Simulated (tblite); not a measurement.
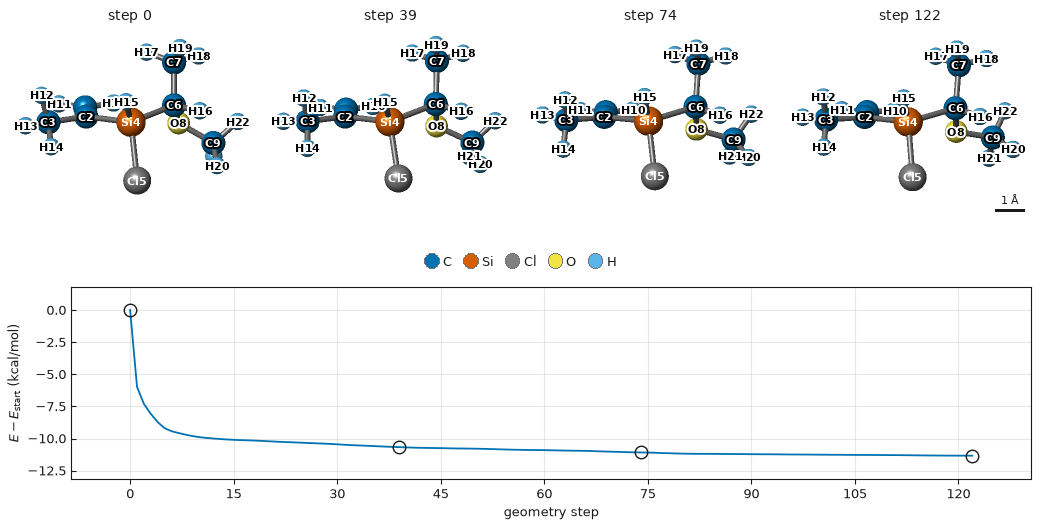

Frames of a relaxation of C$_{6}$H$_{13}$ClOSi, marked on the history of the run. Style: ball-and-stick. Shown at a tilt.

The calculation used GFN2-xTB geometry optimisation, gas phase (tblite). 

**Describe the path.**

The largest move after the best rigid fit is that of an H atom, 0.88 Å. By element the largest moves are H 0.88 Å, Cl 0.41 Å, O 0.38 Å, C 0.30 Å, Si 0.16 Å. Among the contacts that change: C–Si 1.857 → 1.918 Å, C–O 1.361 → 1.422 Å, C–Si 1.840 → 1.890 Å, Cl–Si 2.069 → 2.020 Å. Bond angles that change, for instance: Si–C–O 113.4° → 104.3°, C–C–H 114.9° → 121.8°, C–C–O 107.8° → 112.9°. Among other motions, groups turn about C–O by about 40°. Over 122 geometry steps the energy falls by 11.3 kcal/mol. From step 0 to 39: an H atom moves most (0.26 Å), energy −10.7 kcal/mol. From step 39 to 74: an H atom moves most (0.39 Å), energy −0.41 kcal/mol. From step 74 to 122: an H atom moves most (0.34 Å), energy −0.25 kcal/mol.

```json
{"step": "0", "E − E(0), kcal/mol": "0.00"}
{"step": "1", "E − E(0), kcal/mol": "-5.98"}
{"step": "2", "E − E(0), kcal/mol": "-7.31"}
{"step": "3", "E − E(0), kcal/mol": "-8.08"}
{"step": "4", "E − E(0), kcal/mol": "-8.72"}
{"step": "5", "E − E(0), kcal/mol": "-9.20"}
{"step": "6", "E − E(0), kcal/mol": "-9.43"}
{"step": "7", "E − E(0), kcal/mol": "-9.57"}
{"step": "8", "E − E(0), kcal/mol": "-9.70"}
{"step": "9", "E − E(0), kcal/mol": "-9.81"}
{"step": "10", "E − E(0), kcal/mol": "-9.89"}
{"step": "16", "E − E(0), kcal/mol": "-10.12"}
{"step": "22", "E − E(0), kcal/mol": "-10.27"}
{"step": "28", "E − E(0), kcal/mol": "-10.40"}
{"step": "34", "E − E(0), kcal/mol": "-10.56"}
{"step": "39", "E − E(0), kcal/mol": "-10.67"}
{"step": "45", "E − E(0), kcal/mol": "-10.75"}
{"step": "51", "E − E(0), kcal/mol": "-10.80"}
{"step": "57", "E − E(0), kcal/mol": "-10.89"}
{"step": "63", "E − E(0), kcal/mol": "-10.94"}
{"step": "69", "E − E(0), kcal/mol": "-11.02"}
{"step": "75", "E − E(0), kcal/mol": "-11.09"}
{"step": "81", "E − E(0), kcal/mol": "-11.19"}
{"step": "87", "E − E(0), kcal/mol": "-11.21"}
{"step": "93", "E − E(0), kcal/mol": "-11.23"}
{"step": "98", "E − E(0), kcal/mol": "-11.25"}
{"step": "104", "E − E(0), kcal/mol": "-11.27"}
{"step": "110", "E − E(0), kcal/mol": "-11.29"}
{"step": "116", "E − E(0), kcal/mol": "-11.32"}
{"step": "122", "E − E(0), kcal/mol": "-11.34"}
```

Run time: the GFN2-xTB geometry optimisation behind this (22 atoms in its input) took 1.1 s on one thread of Arm Neoverse V2, with a peak memory of 0.18 GiB. The host was shared with other jobs, which can slow a run.
